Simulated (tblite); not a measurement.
# C3H15N2PSi2: geometry relaxation (part 1 of 3)

The run: geometry relaxation of C3H15N2PSi2. Method and program: GFN2-xTB geometry optimisation, gas phase (tblite 0.8.0).

It belongs to a series of runs on one base structure; here: constitutional isomer.

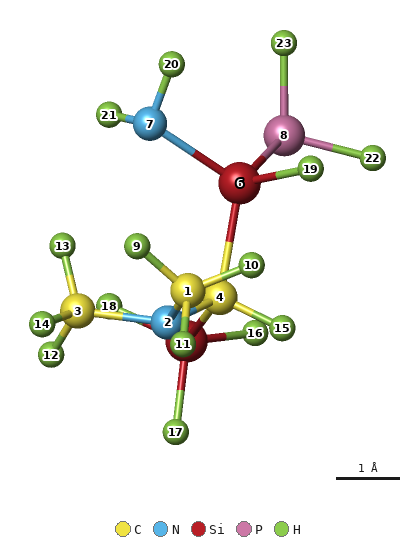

Figure 1. The input geometry (ball-and-stick view, seen at a tilt; atoms are numbered from 1 in the order of the input).

Input:
```
{"job": {"kind": "relax", "xc": "GFN2-xTB", "basis": "xTB"}, "charge": 0, "multiplicity": 1}
C      1.755700     1.374000     0.664300
N      1.406900     0.461100    -0.378300
C      1.968100    -0.836000    -0.022800
C      0.051200     0.456800    -0.817300
Si    -0.294000    -0.790100    -2.157800
Si    -1.154000     0.402500     0.583000
N     -0.601900    -0.634400     1.922000
P     -3.171000    -0.232300     0.010700
H      2.008400     0.793100     1.592000
H      1.037400     2.189200     0.831700
H      2.719500     1.851200     0.368700
H      2.122600    -1.490700    -0.902200
H      1.309900    -1.392100     0.691800
H      2.985500    -0.728100     0.434600
H     -0.096900     1.453000    -1.323500
H     -1.582400    -0.484800    -2.818300
H      0.754300    -0.563000    -3.172100
H     -0.253000    -2.169100    -1.715500
H     -1.311300     1.819200     1.040100
H     -1.132700    -0.334800     2.780500
H     -0.826300    -1.637000     1.746900
H     -3.798800     0.914800    -0.634800
H     -3.901900    -0.395500     1.286300
```

The first line tells a small driver script what to run in tblite; the rest is the geometry in Å.

Machine: 1 CPU thread, shared host.

Run as:
```bash
OMP_NUM_THREADS=1 python <driver script> task.json out
```

What the program printed:
```
step      E/eV     max force
  0    -703.33371    2.139
  1    -703.67639    1.340
  2    -703.88850    0.834
  3    -703.98906    1.003
  4    -704.12179    0.812
  5    -704.16235    0.386
  6    -704.17970    0.324
  7    -704.19163    0.330
  8    -704.20425    0.329
  9    -704.21629    0.258
 10    -704.22410    0.227
 11    -704.23037    0.229
 12    -704.23865    0.225
 13    -704.24750    0.216
 14    -704.25412    0.198
 15    -704.25865    0.152
 16    -704.26228    0.143
 17    -704.26570    0.153
 18    -704.26924    0.151
 19    -704.27295    0.193
 20    -704.27761    0.179
 21    -704.28418    0.270
 22    -704.29216    0.305
 23    -704.29998    0.211
 24    -704.30745    0.187
 25    -704.31620    0.234
 26    -704.32834    0.357
 27    -704.34164    0.421
 28    -704.35274    0.295
 29    -704.34979    0.537
 30    -704.36243    0.145
 31    -704.36485    0.124
 32    -704.37110    0.111
 33    -704.37270    0.122
 34    -704.37592    0.099
 35    -704.37727    0.064
 36    -704.37840    0.090
 37    -704.37941    0.094
 38    -704.38055    0.066
 39    -704.38153    0.068
 40    -704.38228    0.062
 41    -704.38300    0.087
 42    -704.38395    0.090
 43    -704.38530    0.066
 44    -704.38647    0.072
 45    -704.38751    0.070
 46    -704.38844    0.064
 47    -704.38954    0.079
 48    -704.39076    0.077
 49    -704.39199    0.084
 50    -704.39312    0.086
 51    -704.39422    0.063
 52    -704.39535    0.065
 53    -704.39646    0.058
 54    -704.39740    0.069
 55    -704.39824    0.066
 56    -704.39912    0.060
 57    -704.40003    0.075
 58    -704.40090    0.076
 59    -704.40167    0.056
 60    -704.40246    0.061
 61    -704.40343    0.068
 62    -704.40457    0.078
 63    -704.40565    0.067
 64    -704.40624    0.061
 65    -704.40702    0.067
 66    -704.40762    0.047
 67    -704.40889    0.069
 68    -704.40940    0.058
 69    -704.41027    0.050
 70    -704.41090    0.063
 71    -704.41183    0.081
 72    -704.41277    0.064
 73    -704.41383    0.070
 74    -704.41482    0.058
 75    -704.41585    0.090
 76    -704.41688    0.092
 77    -704.41759    0.073
 78    -704.41828    0.096
 79    -704.41890    0.053
 80    -704.41975    0.043
 81    -704.42032    0.053
 82    -704.42140    0.083
 83    -704.42232    0.081
 84    -704.42323    0.058
 85    -704.42391    0.059
 86    -704.42450    0.054
 87    -704.42507    0.059
 88    -704.42571    0.056
 89    -704.42636    0.061
 90    -704.42689    0.043
 91    -704.42725    0.041
 92    -704.42753    0.045
 93    -704.42787    0.049
 94    -704.42833    0.075
 95    -704.42892    0.050
 96    -704.42981    0.059
 97    -704.43015    0.059
 98    -704.43074    0.050
 99    -704.43141    0.063
100    -704.43221    0.071
101    -704.43297    0.060
102    -704.43369    0.052
103    -704.43435    0.050
104    -704.43505    0.066
105    -704.43589    0.074
106    -704.43677    0.065
107    -704.43758    0.059
108    -704.43833    0.072
109    -704.43922    0.076
110    -704.44030    0.080
111    -704.44148    0.070
112    -704.44248    0.059
113    -704.44341    0.081
114    -704.44453    0.088
115    -704.44602    0.101
116    -704.44735    0.101
117    -704.44876    0.086
118    -704.45016    0.096
119    -704.45195    0.093
120    -704.45363    0.098
121    -704.45521    0.095
122    -704.45645    0.122
123    -704.45754    0.081
124    -704.45859    0.054
125    -704.45924    0.052
126    -704.45977    0.056
127    -704.46047    0.074
128    -704.46129    0.077
129    -704.46223    0.059
130    -704.46297    0.042
131    -704.46339    0.040
132    -704.46370    0.035
133    -704.46403    0.039
134    -704.46437    0.038
135    -704.46464    0.048
136    -704.46484    0.026
137    -704.46498    0.022
138    -704.46516    0.027
139    -704.46533    0.034
140    -704.46551    0.033
141    -704.46567    0.026
142    -704.46583    0.024
143    -704.46599    0.025
144    -704.46615    0.031
145    -704.46633    0.036
146    -704.46651    0.030
147    -704.46669    0.030
148    -704.46682    0.023
149    -704.46693    0.024
150    -704.46706    0.029
151    -704.46721    0.028
152    -704.46736    0.030
153    -704.46748    0.026
154    -704.46758    0.022
155    -704.46765    0.018
156    -704.46773    0.018
157    -704.46781    0.019
158    -704.46786    0.013
159    -704.46791    0.013
160    -704.46797    0.018
161    -704.46805    0.022
162    -704.46815    0.023
163    -704.46825    0.024
164    -704.46834    0.024
165    -704.46843    0.021
166    -704.46853    0.019
167    -704.46861    0.017
168    -704.46867    0.014
169    -704.46872    0.016
170    -704.46879    0.021
171    -704.46888    0.020
172    -704.46898    0.016
173    -704.46905    0.014
174    -704.46910    0.014
175    -704.46915    0.020
176    -704.46924    0.022
177    -704.46933    0.022
178    -704.46941    0.017
179    -704.46947    0.016
180    -704.46953    0.015
181    -704.46960    0.020
182    -704.46968    0.022
183    -704.46976    0.024
184    -704.46984    0.025
185    -704.46994    0.029
186    -704.47006    0.025
187    -704.47015    0.020
188    -704.47020    0.013
189    -704.47022    0.008
```

Trajectory as extended XYZ (Å, eV, eV/Å), 21 of the 190 frames kept, from step=0 to step=189:
```
23
Properties=species:S:1:pos:R:3:forces:R:3 step=0 energy=-703.33371
C     1.7557    1.3740    0.6643    1.2570   0.6040   0.7260
N     1.4069    0.4611   -0.3783    1.3150  -0.9220  -0.1430
C     1.9681   -0.8360   -0.0228    0.2450  -0.7610  -0.0440
C     0.0512    0.4568   -0.8173    0.1300   0.9440  -0.6750
Si   -0.2940   -0.7901   -2.1578   -0.0220  -0.2010  -1.3600
Si   -1.1540    0.4025    0.5830   -0.5540   0.6390   1.9650
N    -0.6019   -0.6344    1.9220   -1.4270   0.1350   0.2240
P    -3.1710   -0.2323    0.0107   -1.8250  -0.8060  -0.4680
H     2.0084    0.7931    1.5920   -0.7330   0.8680  -0.2870
H     1.0374    2.1892    0.8317    0.1980  -0.5650   0.0280
H     2.7195    1.8512    0.3687   -0.3800  -0.0270   0.1270
H     2.1226   -1.4907   -0.9022   -0.2580   0.4490   0.1750
H     1.3099   -1.3921    0.6918    0.4790   0.3640  -0.2910
H     2.9855   -0.7281    0.4346   -0.9190   0.1170  -0.3610
H    -0.0969    1.4530   -1.3235    0.0360  -0.5900   0.3420
H    -1.5824   -0.4848   -2.8183    0.1700  -0.0660   0.2520
H     0.7543   -0.5630   -3.1721   -0.0780  -0.1230   0.0770
H    -0.2530   -2.1691   -1.7155   -0.0750  -0.2540   0.1340
H    -1.3113    1.8192    1.0401    0.1650  -0.2860   0.2950
H    -1.1327   -0.3348    2.7805    0.8370  -0.6460  -0.9710
H    -0.8263   -1.6370    1.7469    0.2290   1.0100   0.3160
H    -3.7988    0.9148   -0.6348    0.5030  -0.7290   1.1320
H    -3.9019   -0.3955    1.2863    0.7070   0.8460  -1.1950
23
Properties=species:S:1:pos:R:3:forces:R:3 step=9 energy=-704.21629
C     1.8076    1.3929    0.6632   -0.0260  -0.0010  -0.0230
N     1.4536    0.4362   -0.3736    0.1780   0.0100  -0.0670
C     1.9777   -0.8698   -0.0402   -0.0360  -0.0290   0.0120
C     0.0644    0.4539   -0.8080    0.1560   0.0010   0.0830
Si   -0.2646   -0.7904   -2.2126   -0.0250  -0.0700  -0.1230
Si   -1.2449    0.4243    0.5967   -0.0200   0.1030   0.2360
N    -0.7221   -0.5833    1.9114    0.0460  -0.0210   0.0130
P    -3.2399   -0.3655   -0.0870   -0.2100   0.0550   0.0210
H     1.9401    0.8968    1.6295   -0.1350   0.1060   0.0770
H     1.0440    2.1569    0.7724    0.0410   0.0460  -0.0690
H     2.7522    1.8776    0.3972   -0.0170  -0.0320  -0.0240
H     2.0774   -1.4847   -0.9359   -0.0400   0.0590  -0.0020
H     1.3362   -1.3903    0.6809    0.0580  -0.0770   0.0520
H     2.9688   -0.7444    0.3998   -0.0600  -0.0390  -0.0990
H    -0.0699    1.4323   -1.2842   -0.0090   0.0940  -0.0200
H    -1.5790   -0.4926   -2.7912    0.0240   0.0270   0.0160
H     0.7780   -0.6016   -3.2213    0.0090  -0.0490  -0.0300
H    -0.2752   -2.1723   -1.7250   -0.0040  -0.0180  -0.0100
H    -1.3344    1.7886    1.1643   -0.0950  -0.1290   0.0850
H    -1.0796   -0.3765    2.8323    0.0000   0.0070  -0.0250
H    -0.7983   -1.5776    1.7503    0.0190  -0.0110   0.0530
H    -3.7604    0.8535   -0.4671    0.0430   0.0240  -0.1240
H    -3.8364   -0.2372    1.1581    0.1030  -0.0540  -0.0310
23
Properties=species:S:1:pos:R:3:forces:R:3 step=19 energy=-704.27295
C     1.8007    1.4145    0.6507   -0.0570  -0.0110   0.0270
N     1.4588    0.4281   -0.3567    0.1090   0.0750  -0.1400
C     1.9817   -0.8824   -0.0478   -0.0360   0.0360   0.0290
C     0.0725    0.4515   -0.7937    0.0580   0.0140   0.0240
Si   -0.2551   -0.7886   -2.2215   -0.0250   0.0120   0.0530
Si   -1.2452    0.4109    0.6230    0.0050  -0.0390   0.0210
N    -0.7078   -0.5972    1.9306    0.0010  -0.0510   0.0490
P    -3.2428   -0.3440   -0.1130   -0.0140  -0.0630  -0.0320
H     1.8138    0.9912    1.6606   -0.0030  -0.0200   0.0260
H     1.0698    2.2182    0.6503    0.0400   0.0790  -0.0940
H     2.7846    1.8428    0.4270   -0.0560  -0.1280   0.0350
H     2.0174   -1.4805   -0.9599    0.0320   0.0180   0.0590
H     1.3783   -1.4103    0.6994   -0.0150  -0.0370   0.0660
H     2.9948   -0.7814    0.3408   -0.0050   0.0470  -0.0650
H    -0.0519    1.4413   -1.2574   -0.0600  -0.0240  -0.0060
H    -1.5635   -0.4574   -2.7851   -0.0360   0.0310  -0.0350
H     0.7789   -0.6561   -3.2498    0.0110   0.0320   0.0240
H    -0.2846   -2.1749   -1.7455   -0.0240  -0.0100   0.0160
H    -1.4276    1.7171    1.2866    0.0660   0.0110  -0.0310
H    -1.0708   -0.3836    2.8469   -0.0050   0.0440   0.0460
H    -0.7665   -1.5958    1.8018    0.0350  -0.0500  -0.0670
H    -3.7345    0.8810   -0.5201    0.0400   0.0010   0.0260
H    -3.8055   -0.2175    1.1428   -0.0610   0.0320  -0.0300
23
Properties=species:S:1:pos:R:3:forces:R:3 step=28 energy=-704.35274
C     1.7774    1.4307    0.6145   -0.0700  -0.0470  -0.0350
N     1.4512    0.4463   -0.3939    0.1080   0.0680  -0.1560
C     1.9951   -0.8441   -0.0456   -0.0110   0.0060  -0.0290
C     0.0510    0.4350   -0.7827   -0.0350  -0.0170   0.2080
Si   -0.3057   -0.7831   -2.2093    0.0360  -0.0040  -0.0070
Si   -1.2173    0.3224    0.6696   -0.1880   0.1760   0.1440
N    -0.6805   -0.6728    1.9881    0.0030   0.0270  -0.0720
P    -3.2278   -0.3609   -0.1377    0.0780   0.0700   0.0360
H     1.5024    1.1005    1.6265    0.0240   0.0550  -0.0240
H     1.2448    2.3480    0.3907   -0.0220   0.1500   0.0110
H     2.8501    1.6350    0.5756   -0.0450  -0.0580   0.0500
H     1.9661   -1.4967   -0.9155   -0.0500  -0.0600  -0.0130
H     1.4573   -1.3176    0.7857    0.0380  -0.0200   0.0240
H     3.0395   -0.7139    0.2370   -0.0090   0.0130   0.0360
H    -0.1487    1.4254   -1.2192    0.0940  -0.0210   0.0250
H    -1.5681   -0.3619   -2.8172   -0.0480  -0.0690  -0.0030
H     0.7694   -0.6439   -3.1841    0.0880  -0.0240  -0.1060
H    -0.3671   -2.1695   -1.7323   -0.0710   0.0250  -0.0320
H    -1.3708    1.6424    1.3321    0.0320  -0.1140  -0.0490
H    -1.0533   -0.4479    2.8999    0.0090  -0.1230  -0.0570
H    -0.6830   -1.6726    1.8501   -0.0210   0.0170   0.0720
H    -3.5872    0.8997   -0.5784    0.0090  -0.0530  -0.0310
H    -3.8996   -0.1735    1.0564    0.0530   0.0050   0.0070
23
Properties=species:S:1:pos:R:3:forces:R:3 step=38 energy=-704.38055
C     1.7598    1.4544    0.5852    0.0220   0.0140  -0.0230
N     1.4503    0.4544   -0.4116    0.0020   0.0090  -0.0130
C     2.0027   -0.8296   -0.0452   -0.0130   0.0090  -0.0040
C     0.0381    0.4241   -0.7564   -0.0040   0.0380   0.0200
Si   -0.3121   -0.7711   -2.2143   -0.0020   0.0390   0.0530
Si   -1.2145    0.3093    0.7179   -0.0090  -0.0340  -0.0470
N    -0.6708   -0.7154    2.0113   -0.0090   0.0190  -0.0180
P    -3.1992   -0.3597   -0.1438    0.0500   0.0070   0.0360
H     1.3417    1.2088    1.5703    0.0140   0.0080   0.0320
H     1.3624    2.4180    0.2693   -0.0050  -0.0170  -0.0160
H     2.8432    1.5387    0.6718    0.0070   0.0180   0.0090
H     1.9133   -1.5154   -0.8864   -0.0150  -0.0070   0.0160
H     1.5113   -1.2710    0.8315    0.0220   0.0150   0.0210
H     3.0626   -0.6967    0.1743   -0.0160  -0.0220   0.0110
H    -0.1667    1.4209   -1.1756    0.0010  -0.0100  -0.0130
H    -1.5726   -0.3583   -2.8299   -0.0370   0.0150  -0.0400
H     0.7790   -0.6633   -3.1827    0.0060   0.0040  -0.0010
H    -0.4437   -2.1548   -1.7542    0.0040  -0.0570   0.0150
H    -1.3636    1.6119    1.3968    0.0090  -0.0200   0.0040
H    -1.0503   -0.5227    2.9267   -0.0090  -0.0580  -0.0170
H    -0.6467   -1.7141    1.8672   -0.0230   0.0330  -0.0320
H    -3.5235    0.8909   -0.6327    0.0000  -0.0140  -0.0270
H    -3.9053   -0.1323    1.0206    0.0050   0.0110   0.0350
```

The GFN2-xTB geometry optimisation behind this (23 atoms in its input) took 3.5 s (wall time) on one thread of Arm Neoverse N1, with a peak memory of 0.18 GiB. The machine was shared, so the time is rough.
